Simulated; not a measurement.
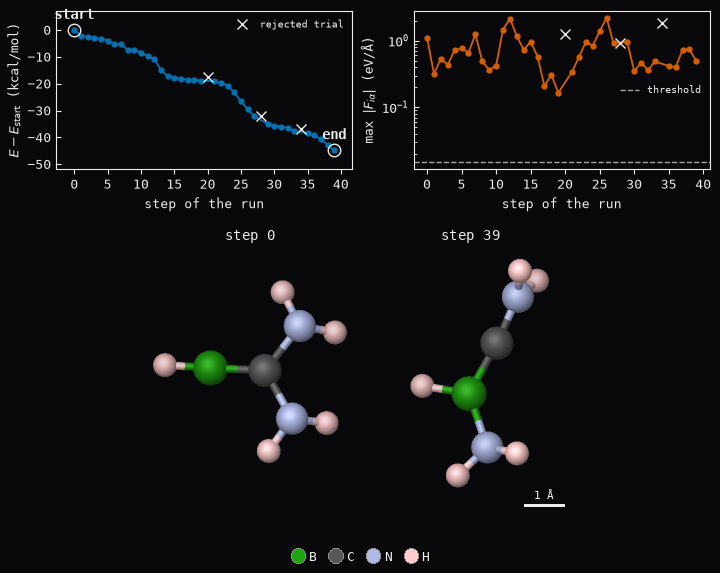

First and last geometry of a relaxation of CH5BN2, with the history of the run. The picture is a ball-and-stick view, seen face on.

The run was meant to prepare an end point of a later path (inversion) calculation, from a guessed geometry; whether the relaxed structure still is that end point isn't judged here.

Method: RKS BLYP/def2-SVP.

The input:
```yaml
crystal:
  periodic: [false, false, false]
  atoms:
    - { symbol: B, position_ang: [-0.69217, 1.3868, -0.15152] }
    - { symbol: C, position_ang: [-0.03215, 0.16764, 0.09949] }
    - { symbol: "N", position_ang: [1.35829, -0.06161, -0.0992] }
    - { symbol: "N", position_ang: [-0.66953, -0.98792, 0.63617] }
    - { symbol: H, position_ang: [-1.18825, 2.42043, -0.15674] }
    - { symbol: H, position_ang: [1.80793, 0.70641, -0.57745] }
    - { symbol: H, position_ang: [1.54422, -0.93622, -0.57842] }
    - { symbol: H, position_ang: [-0.45881, -1.82881, 0.10893] }
    - { symbol: H, position_ang: [-1.66954, -0.86673, 0.71875] }
basis:
  gaussian: { orbitals: def2-SVP }
hamiltonian:
  xc: blyp
relax:
  f_tol: 0.015
  max_steps: 40
```

Command:
```bash
dft run input.yaml --threads 1 --pin off --max-ram 2048MiB --backend cpu --events-out ev --progress --plain --runs-dir out
```

Q: Read the history and describe the run.

A: The relaxation stopped without meeting its thresholds, so the last structure isn't shown to be converged. It used up its limit of 40 steps. H8 moves most after the best rigid fit: 2.61 Å. By element the largest moves are H 2.61 Å, B 1.17 Å, N 1.02 Å, C 0.77 Å. Among the contacts that change: C2–N4 1.425 → 2.637 Å, B1–N4 2.502 → 1.452 Å, C2–N3 1.423 → 1.281 Å, B1–H5 1.147 → 1.229 Å. New bonds form: B1–N4 (2.50 → 1.45 Å). Bonds break: C2–N4 (1.42 → 2.64 Å). Among the angles between lasting bonds that change: C2–B1–H5 169.6° → 109.8°, B1–C2–N3 124.9° → 173.1°, C2–N3–H6 112.2° → 124.9°. The energy falls by 44.8 kcal/mol in 36 accepted moves (39 points after the start). Largest force component: 1.1 eV/Å at the start, 0.49 eV/Å at the end. The line search rejected the trial steps at points 20, 28, 34 of the run, counted from 0. Cost: 65 s on 1 thread of Intel(R) Xeon(R) 6975P-C (Granite Rapids), with other jobs on the host, peak memory 0.14 GiB.
